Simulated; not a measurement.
# Pair distribution of 50SiO₂–25CaO–25Al₂O₃ (mol %) glass

A 50SiO₂–25CaO–25Al₂O₃ (mol %) glass at 2.75 g/cm³. The cell comes from a melt at 4000 K, run with the pair potential of Pedone and co-workers (2006) and cooled to 300 K at 60 K/ps. After that cell and atoms were relaxed with PBE. g(r) compares the number of pairs at each distance with that of a uniform spread of atoms; distances are smeared by 0.09 Å. Other pairs aren't drawn.

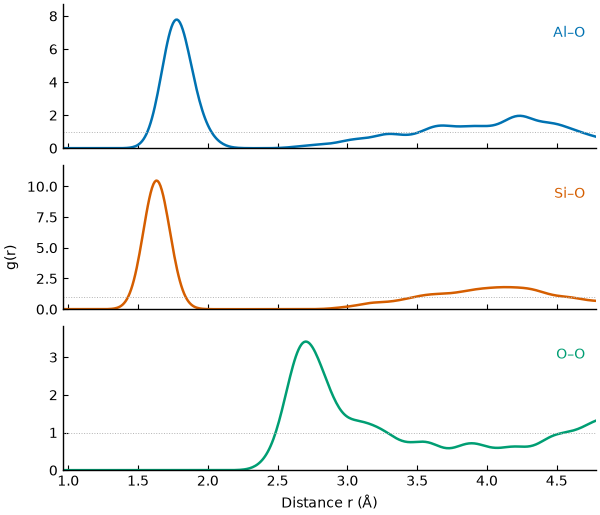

The Al–O bonds average 1.80 Å, with a spread of 0.07 Å, and no Al–O pair lies between 2.03 and 2.68 Å, so neighbours can be counted without a choice of cutoff: 4.17 for each Al atom on average. The Si–O bonds average 1.64 Å, with a spread of 0.03 Å, and no Si–O pair lies between 1.73 and 2.97 Å, so neighbours can be counted without a choice of cutoff: every Si atom has four. Real glass of this kind has fewer aluminium atoms without exactly four oxygens; some of these come from the fast quench. Beyond 4.8 Å, half the width of the box, the cell's own copies would show.

Values given without a source come from calculations.

The run (cell relaxation, PBE, CaAl2Si2O8, 78 atoms, k-mesh 1×1×1, cutoff 420 eV) took 72 s on 8 threads of Arm Neoverse V2, shared host.
